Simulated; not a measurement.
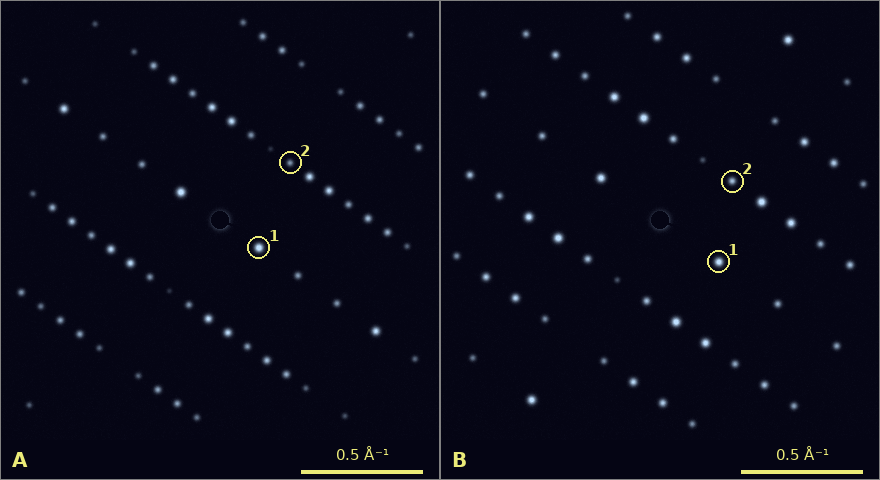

Kinematic electron diffraction patterns (200 kV, B = 0.5 Å², same scale) along [110] of the run's own cell, for the start and the end of one relaxation of NaF2 with DFT PBE, scalar-relativistic, plane waves, PAW. k mesh 12×12×4. The start is a generated model structure, and the relaxation ends in the nearest stationary point of its symmetry, not necessarily the ground state. Spot 1 is 0 0 -2 and spot 2 is -1 1 -1 in both.

Start structure:

```
Na F
1.0
     3.19447    0.00000    0.00000
    -1.59724    2.76649    0.00000
     0.00000    0.00000   10.06920
Na F
2 4
Direct
  0.33333 0.66667 0.37500
  0.66667 0.33333 0.87500
  0.33333 0.66667 0.00000
  0.66667 0.33333 0.50000
  0.00000 0.00000 0.25000
  0.00000 0.00000 0.75000
```

Which pattern belongs to the start structure, and which to the relaxed one?

A is the start: its cell gives d(1) = 5.035 Å, d(2) = 2.668 Å and an angle of 74.6°. B is the relaxed structure, with d(1) = 3.332 Å (-33.8 %), d(2) = 2.937 Å (+10.1 %) and 63.8°.

Name reflections whose intensity changes strongly on relaxation.

2 -2 -2 goes from 18 to 45 % of the strongest spot; 2 -2 1 goes from 3.5 to 9.9 % of the strongest spot; 1 -1 -1 goes from 12 to 30 % of the strongest spot.

Summarise the relaxation behind the change.

The volume changed by -7.4 % to 13.73 Å³ an atom; with the mean shift removed, the atoms moved by up to 0.04 Å relative to the cell; the space group stayed P6_3mc (No. 186); the free energy fell by 190 meV an atom. Relaxed cell: a = 3.778 Å, b = 3.778 Å, c = 6.664 Å, α = 90.00°, β = 90.00°, γ = 120.00°.

Timing: the PBE cell relaxation behind this (6 atoms in its input) took 15 min of wall time on one thread of Arm Neoverse V1, with a peak memory of 0.52 GiB. The command was `dft run input.yaml --threads 1 --pin off --max-ram 2560MiB --backend cpu --events-out ev --progress --plain --runs-dir out`. The host was shared, so the time is rough. The program was a development build.
